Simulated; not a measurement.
**AlFGeH5NO: density, localisation and related maps**

Input file:

```
crystal:
  periodic: [false, false, false]
  atoms:
    - symbol: Al
      position_ang: [-0.816793, -0.580454, 0.201715]
    - symbol: F
      position_ang: [0.719345, -1.253538, 0.229957]
    - symbol: Ge
      position_ang: [-0.631256, 1.769657, 2.541685]
    - symbol: "N"
      position_ang: [-1.999093, -1.229365, -0.939350]
    - symbol: O
      position_ang: [-1.233897, 0.699651, 1.246104]
    - symbol: H
      position_ang: [-1.817402, -1.992763, -1.592207]
    - symbol: H
      position_ang: [-2.957373, -0.890583, -1.034733]
    - symbol: H
      position_ang: [-0.742289, 3.231483, 2.032024]
    - symbol: H
      position_ang: [-1.534188, 1.553431, 3.785453]
    - symbol: H
      position_ang: [0.846516, 1.415703, 2.869809]
basis:
  gaussian:
    orbitals: def2-TZVPD
hamiltonian:
  xc: {name: PBE0}
output: {forces: true, orbitals: {seedname: orbitals}}
```

Command:

```sh
dft run input.yaml --threads 2 --pin off --max-ram 4350MiB --events-out events.jsonl --progress --plain --runs-dir runs
```

Geometry: PBE-D3(BJ)/def2-SVP.

Method: isolated molecule in a Gaussian basis; Kohn-Sham density functional theory, functional PBE0.

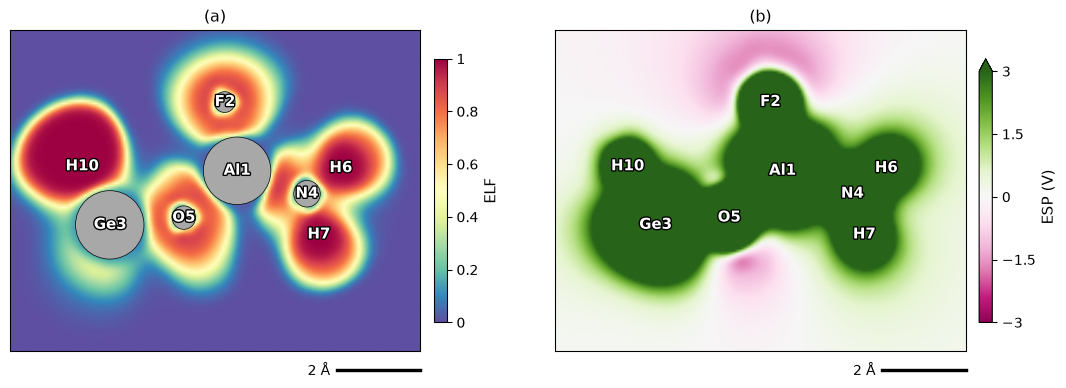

Figure 1. (a) electron localisation function; (b) electrostatic potential on the plane of atoms O5, Ge3 and H10. Grey discs cover the atomic cores in the ELF map.

Question: What does the map show?

Answer:
- Atoms in the plane: Al, F, Ge, N, O and H.
- Al–F (1.68 Å): the ELF peaks at about 0.85 in the valence shell of F, 0.5 Å from its nucleus, and is about 0.40 at the midpoint.
- Al–O (1.70 Å): the ELF peaks at about 0.85 in the valence shell of O, 0.6 Å from its nucleus, and is about 0.45 at the midpoint.
- Al–N (1.77 Å): the ELF peaks at about 0.90 in the valence shell of N, 0.7 Å from its nucleus, and is about 0.65 at the midpoint.
- Ge–O (1.79 Å): the ELF peaks at about 0.85 in the valence shell of O, 0.6 Å from its nucleus, and is about 0.35 at the midpoint.
- N–H (1.02 Å): the ELF climbs to about 1 towards the hydrogen, as it does in any bond to H: an ordinary covalent bond to hydrogen.
- The ELF also peaks beside O5 and F2, away from the bonds: lone-pair regions.
- In this plane, outside the dense part of the molecule, the potential is most negative (−1.7 V) near O5.

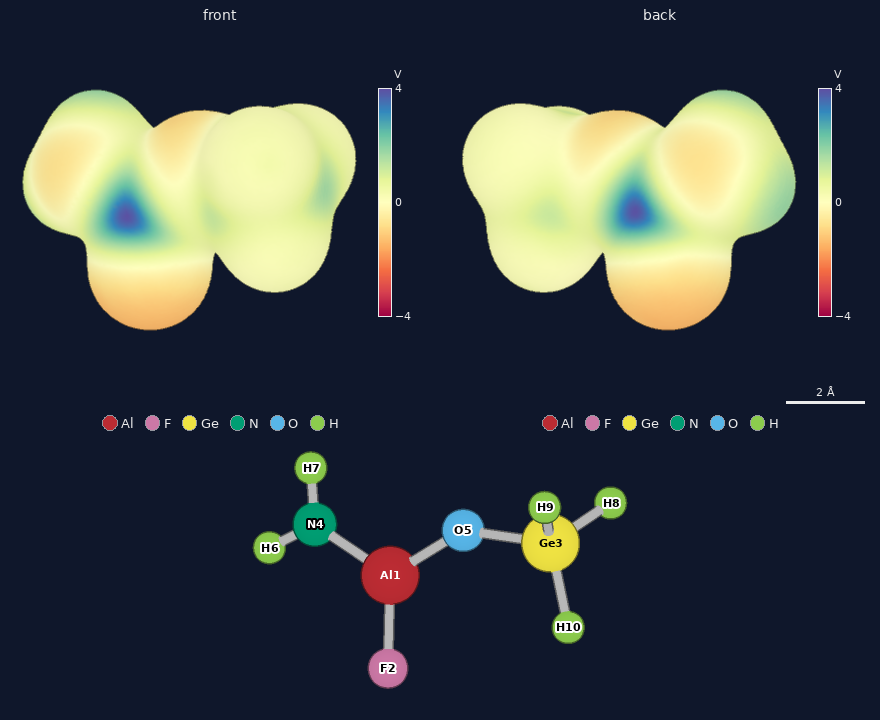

Figure 2. The electrostatic potential painted on the density surface at 0.002 e/bohr³, seen from the front and from behind; the colour scale runs from red (negative) to blue (positive). The bare structure is drawn below in the same view.

Question: Which sites attract a positive test charge, and which a negative one?

Answer: A positive charge is drawn to the negative regions and a negative charge to the positive ones. The most negative region (about −1.4 V) lies over F2, the most positive (about +3.6 V) over Al1.

Question: How polar is the molecule by this calculation?

Answer: Its dipole moment is 1.49 D.

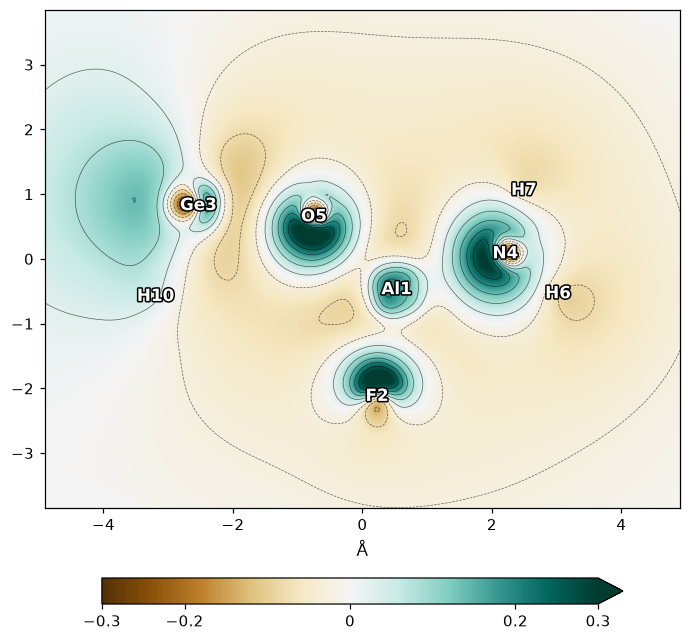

Figure 3. The LUMO on the plane of atoms N4, Al1 and O5 (values in Å⁻³ᐟ²; the overall sign is arbitrary).

Question: Describe this orbital and give its energy.

Answer: By Hirshfeld shares it lies mainly on Al1 (about 50 %), Ge3 (about 15 %), O5 (about 5 %) and N4 (about 5 %). Its energy is −0.97 eV.

The run behind this (10 atoms in its input) took 14 s on 2 threads of Arm Neoverse V1. The host was shared, so the time is rough. The program was a development build.
